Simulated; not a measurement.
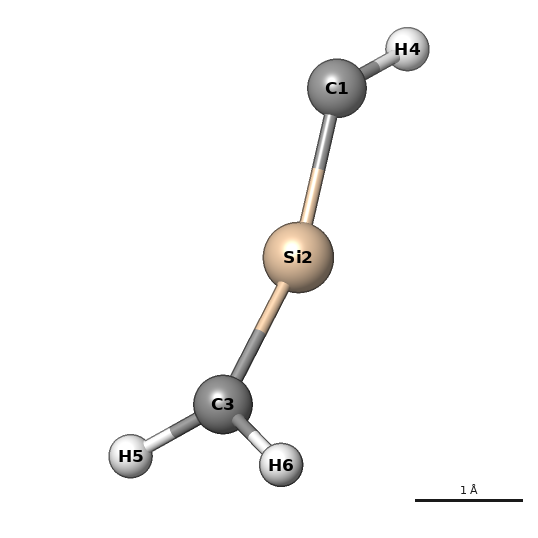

The view is orthographic, and the bar gives the scale. The species has charge −1 and is a spin singlet. The geometry was computed by an optimisation with PBE0-D4/def2-TZVPD. No frequency run is at hand to confirm it as a minimum.

Give an XYZ file in the frame of the picture: x to the right, y up, z towards the viewer, origin at the mean of the atomic positions.

```xyz
6
C2H3Si
C    0.54   1.87  -0.52
Si   0.18   0.28  -0.20
C   -0.53  -1.11   0.57
H    1.21   2.24  -1.30
H   -1.41  -1.60   0.14
H    0.01  -1.68   1.31
```

Cost: the PBE0-D4/def2-TZVPD run behind this (6 atoms in its input) took 21 s of wall time on 2 threads of Arm Neoverse V1. The host was shared with other jobs. The program was a development build.
